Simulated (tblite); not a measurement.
**Geometry relaxation of C4H10Si**

System: C4H10Si, SMILES C[SiH]1CCC1.
Method: GFN2-xTB geometry optimisation, gas phase (tblite 0.8.0).

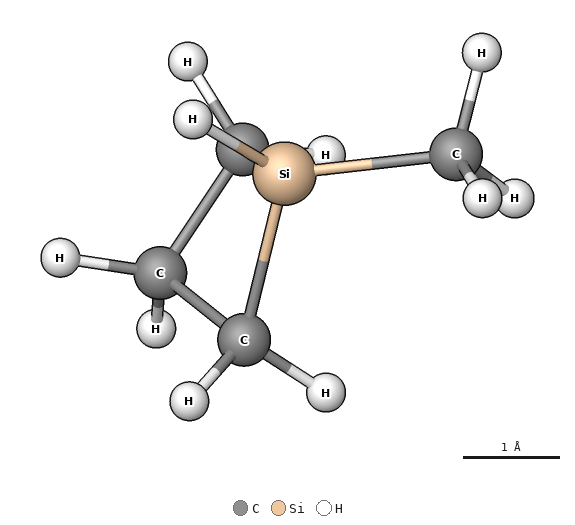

The structure as given in the input (ball-and-stick view, seen at a tilt). Bond lengths as drawn: C–C 1.55 to 1.58 Å, C–H 1.09 to 1.10 Å, C–Si 1.83 to 1.89 Å and H–Si 1.48 Å.

**Input**
```
{"job": {"xc": "GFN2-xTB", "basis": "xTB", "kind": "relax"}, "charge": 0, "multiplicity": 1}
C      2.169800    -0.107700    -0.056600
Si     0.523200     0.690400     0.064700
C     -0.673000    -0.289800     1.145300
C     -1.751800    -0.071000     0.012900
C     -0.726800     0.000700    -1.147100
H      2.076600    -1.189100    -0.193000
H      2.731400     0.287900    -0.909200
H      2.769900     0.070000     0.846400
H      0.489200     2.155500     0.261500
H     -0.940000     0.154900     2.112500
H     -0.391000    -1.331900     1.285700
H     -2.352800     0.834200     0.149500
H     -2.475300    -0.900600    -0.058300
H     -0.437800    -0.972600    -1.567000
H     -1.016100     0.677200    -1.969200
```

The first line tells a small driver script what to run in tblite; the rest is the geometry in Å.

Run as:
```bash
OMP_NUM_THREADS=1 python <driver script> task.json out
```

**The program's output**
```
step      E/eV     max force
  0    -417.45992    1.746
  1    -417.56377    0.722
  2    -417.60496    0.543
  3    -417.65250    0.407
  4    -417.67190    0.346
  5    -417.68732    0.383
  6    -417.69852    0.331
  7    -417.71028    0.286
  8    -417.71969    0.253
  9    -417.72564    0.211
 10    -417.72873    0.159
 11    -417.73121    0.173
 12    -417.73430    0.234
 13    -417.73839    0.244
 14    -417.74314    0.203
 15    -417.74765    0.181
 16    -417.75171    0.212
 17    -417.75553    0.235
 18    -417.75888    0.202
 19    -417.76126    0.123
 20    -417.76278    0.091
 21    -417.76407    0.117
 22    -417.76552    0.109
 23    -417.76682    0.086
 24    -417.76756    0.058
 25    -417.76793    0.053
 26    -417.76825    0.046
 27    -417.76861    0.047
 28    -417.76902    0.054
 29    -417.76949    0.053
 30    -417.77002    0.051
 31    -417.77054    0.050
 32    -417.77087    0.038
 33    -417.77101    0.026
 34    -417.77109    0.027
 35    -417.77120    0.033
 36    -417.77138    0.043
 37    -417.77162    0.047
 38    -417.77189    0.042
 39    -417.77217    0.038
 40    -417.77251    0.052
 41    -417.77296    0.058
 42    -417.77354    0.064
 43    -417.77416    0.060
 44    -417.77474    0.054
 45    -417.77530    0.061
 46    -417.77578    0.047
 47    -417.77614    0.040
 48    -417.77642    0.041
 49    -417.77671    0.040
 50    -417.77708    0.053
 51    -417.77748    0.044
 52    -417.77773    0.026
 53    -417.77780    0.012
 54    -417.77781    0.026
 55    -417.77784    0.010
 56    -417.77785    0.005
 57    -417.77786    0.004
 58    -417.77786    0.003
```

**Trajectory as extended XYZ (Å, eV, eV/Å), 7 of the 12 frames kept, from step=0 to step=58**
```
15
Properties=species:S:1:pos:R:3:forces:R:3 step=0 energy=-417.45992
C     2.1698   -0.1077   -0.0566    1.7020  -0.3860  -0.0450
Si    0.5232    0.6904    0.0647   -0.1440   0.6220   0.3710
C    -0.6730   -0.2898    1.1453   -1.0530   0.9760   0.2260
C    -1.7518   -0.0710    0.0129    0.3900  -1.4240   0.3690
C    -0.7268    0.0007   -1.1471   -0.8000   0.8380  -0.8060
H     2.0766   -1.1891   -0.1930    0.0920   0.2550   0.0500
H     2.7314    0.2879   -0.9092   -0.0240  -0.1620   0.2600
H     2.7699    0.0700    0.8464   -0.1430  -0.1140  -0.3840
H     0.4892    2.1555    0.2615    0.0600  -0.2320  -0.0490
H    -0.9400    0.1549    2.1125   -0.1090  -0.3740  -0.1920
H    -0.3910   -1.3319    1.2857   -0.2720   0.1200  -0.0640
H    -2.3528    0.8342    0.1495    0.5390  -0.0660  -0.0560
H    -2.4753   -0.9006   -0.0583    0.2690   0.1510  -0.0630
H    -0.4378   -0.9726   -1.5670   -0.3930   0.3170   0.2160
H    -1.0161    0.6772   -1.9692   -0.1140  -0.5230   0.1660
15
Properties=species:S:1:pos:R:3:forces:R:3 step=10 energy=-417.72873
C     2.2601   -0.1109   -0.0594   -0.0250  -0.0010  -0.0040
Si    0.5477    0.6893    0.0737    0.0250  -0.0980   0.0080
C    -0.7286   -0.2413    1.1598    0.0290   0.0060  -0.0400
C    -1.7500   -0.1096    0.0199   -0.0290  -0.0170  -0.0420
C    -0.7741    0.0514   -1.1573    0.0060   0.0020   0.0670
H     2.1532   -1.1824   -0.1918    0.0470  -0.0600  -0.0090
H     2.8203    0.2705   -0.9040    0.0090   0.0620  -0.0470
H     2.8546    0.0527    0.8307    0.0080   0.0510   0.0620
H     0.5366    2.1463    0.2586    0.0790  -0.0320  -0.0070
H    -1.0693    0.1366    2.1205    0.0450   0.0540  -0.0390
H    -0.4442   -1.2868    1.2963   -0.0520   0.0740   0.0390
H    -2.3230    0.8119    0.1462   -0.0450  -0.1520  -0.0120
H    -2.4358   -0.9495   -0.0755   -0.0900  -0.0030   0.0130
H    -0.5018   -0.9252   -1.5609   -0.0450   0.0590  -0.0240
H    -1.1501    0.6550   -1.9788    0.0390   0.0540   0.0350
15
Properties=species:S:1:pos:R:3:forces:R:3 step=21 energy=-417.76407
C     2.2980   -0.1213   -0.0618    0.0240  -0.0220  -0.0010
Si    0.5555    0.6223    0.0663    0.0730   0.0230  -0.0090
C    -0.7629   -0.2315    1.1631    0.0720   0.0290   0.0100
C    -1.7842   -0.1416    0.0162    0.0510   0.0000  -0.0140
C    -0.8100    0.0621   -1.1565    0.1090   0.0350  -0.0260
H     2.2793   -1.1984   -0.1964   -0.0320   0.0000  -0.0010
H     2.8413    0.3046   -0.9001   -0.0450   0.0070   0.0070
H     2.8752    0.0867    0.8342   -0.0440   0.0100  -0.0030
H     0.6612    2.0800    0.2483   -0.0480  -0.0400  -0.0030
H    -1.0797    0.2318    2.0934   -0.0230  -0.0030  -0.0030
H    -0.5076   -1.2680    1.3766   -0.0420  -0.0140   0.0530
H    -2.4124    0.7388    0.1397   -0.0220   0.0130   0.0050
H    -2.4339   -1.0107   -0.0815    0.0090  -0.0290   0.0000
H    -0.5660   -0.8870   -1.6317   -0.0530   0.0030  -0.0420
H    -1.1581    0.7402   -1.9316   -0.0290  -0.0100   0.0270
15
Properties=species:S:1:pos:R:3:forces:R:3 step=31 energy=-417.77054
C     2.3067   -0.1318   -0.0632    0.0150  -0.0060   0.0000
Si    0.5638    0.6025    0.0637    0.0330   0.0340  -0.0020
C    -0.7582   -0.2267    1.1713   -0.0160   0.0160  -0.0110
C    -1.7707   -0.1553    0.0137   -0.0180  -0.0140   0.0030
C    -0.8052    0.0683   -1.1632    0.0250   0.0180  -0.0070
H     2.2939   -1.2096   -0.1985   -0.0060   0.0390   0.0050
H     2.8408    0.3047   -0.9024   -0.0150  -0.0300   0.0330
H     2.8754    0.0862    0.8365   -0.0180  -0.0220  -0.0410
H     0.6442    2.0612    0.2463   -0.0010  -0.0170  -0.0020
H    -1.0865    0.2783    2.0763    0.0160  -0.0160   0.0010
H    -0.5312   -1.2589    1.4326    0.0090   0.0140   0.0180
H    -2.4188    0.7102    0.1349   -0.0380   0.0260   0.0110
H    -2.4017   -1.0371   -0.0858   -0.0030  -0.0430  -0.0010
H    -0.5929   -0.8651   -1.6823    0.0070   0.0180  -0.0090
H    -1.1640    0.7811   -1.9017    0.0100  -0.0170   0.0030
15
Properties=species:S:1:pos:R:3:forces:R:3 step=36 energy=-417.77138
C     2.3071   -0.1339   -0.0635   -0.0330   0.0050   0.0000
Si    0.5662    0.6041    0.0633   -0.0370  -0.0040   0.0110
C    -0.7590   -0.2235    1.1710    0.0190   0.0020   0.0070
C    -1.7724   -0.1592    0.0131    0.0140   0.0080  -0.0100
C    -0.8041    0.0713   -1.1630   -0.0050   0.0010   0.0050
H     2.2900   -1.2098   -0.1984   -0.0130  -0.0290  -0.0040
H     2.8421    0.2985   -0.9016    0.0140   0.0060  -0.0220
H     2.8766    0.0803    0.8340    0.0130   0.0010   0.0230
H     0.6389    2.0615    0.2464    0.0180   0.0120   0.0000
H    -1.0850    0.2848    2.0747   -0.0040   0.0040  -0.0010
H    -0.5290   -1.2528    1.4429   -0.0010   0.0140  -0.0130
H    -2.4265    0.7043    0.1351   -0.0020  -0.0420  -0.0070
H    -2.3962   -1.0479   -0.0870    0.0200   0.0100   0.0000
H    -0.5904   -0.8568   -1.6909    0.0010   0.0060   0.0130
H    -1.1625    0.7870   -1.8981   -0.0050   0.0060  -0.0030
15
Properties=species:S:1:pos:R:3:forces:R:3 step=47 energy=-417.77614
C     2.2834   -0.1611   -0.0667   -0.0220   0.0100   0.0010
Si    0.5702    0.6404    0.0684   -0.0400  -0.0010   0.0050
C    -0.7542   -0.1846    1.1782    0.0120  -0.0040   0.0170
C    -1.7563   -0.1985    0.0080    0.0170  -0.0040  -0.0080
C    -0.7997    0.1119   -1.1595    0.0030  -0.0080  -0.0210
H     2.2167   -1.2361   -0.2009   -0.0020  -0.0100   0.0000
H     2.8336    0.2457   -0.9084    0.0010   0.0070  -0.0140
H     2.8677    0.0272    0.8276    0.0020   0.0010   0.0140
H     0.6716    2.0965    0.2499    0.0290  -0.0110   0.0000
H    -1.1045    0.3562    2.0536   -0.0120  -0.0170   0.0040
H    -0.5047   -1.1958    1.4958    0.0130   0.0250   0.0270
H    -2.4988    0.5908    0.1214    0.0200  -0.0190   0.0030
H    -2.2811   -1.1474   -0.1021   -0.0250   0.0250   0.0030
H    -0.5668   -0.7874   -1.7268    0.0160   0.0190  -0.0290
H    -1.1814    0.8501   -1.8601   -0.0120  -0.0120  -0.0030
15
Properties=species:S:1:pos:R:3:forces:R:3 step=58 energy=-417.77786
C     2.2673   -0.1746   -0.0680    0.0010   0.0000   0.0000
Si    0.5684    0.6560    0.0703    0.0000   0.0020   0.0010
C    -0.7529   -0.1666    1.1843   -0.0020  -0.0010   0.0000
C    -1.7433   -0.2254    0.0041    0.0000  -0.0010   0.0000
C    -0.7986    0.1294   -1.1614    0.0010   0.0010  -0.0030
H     2.1821   -1.2487   -0.2019    0.0000   0.0010   0.0000
H     2.8222    0.2229   -0.9117    0.0000  -0.0010   0.0010
H     2.8569    0.0035    0.8255   -0.0010   0.0000  -0.0020
H     0.7085    2.1082    0.2513    0.0010   0.0000   0.0000
H    -1.1265    0.3917    2.0389    0.0010  -0.0020  -0.0010
H    -0.4866   -1.1604    1.5397   -0.0010   0.0010   0.0010
H    -2.5208    0.5292    0.1145    0.0020  -0.0020   0.0000
H    -2.2285   -1.1944   -0.1090    0.0000   0.0020   0.0010
H    -0.5509   -0.7435   -1.7627    0.0000   0.0000   0.0010
H    -1.2017    0.8807   -1.8358   -0.0010   0.0000   0.0010
```

**Results in brief**

| quantity | value |
| --- | --- |
| outcome | converged |
| total energy | −417.7779 eV |
| hardware | 1 CPU thread, shared host |
| peak memory | 0.17 GiB |

Cost: the GFN2-xTB geometry optimisation behind this (15 atoms in its input) took 0.33 s on one thread of Arm Neoverse V1. The machine was shared with other jobs, which can slow a run.
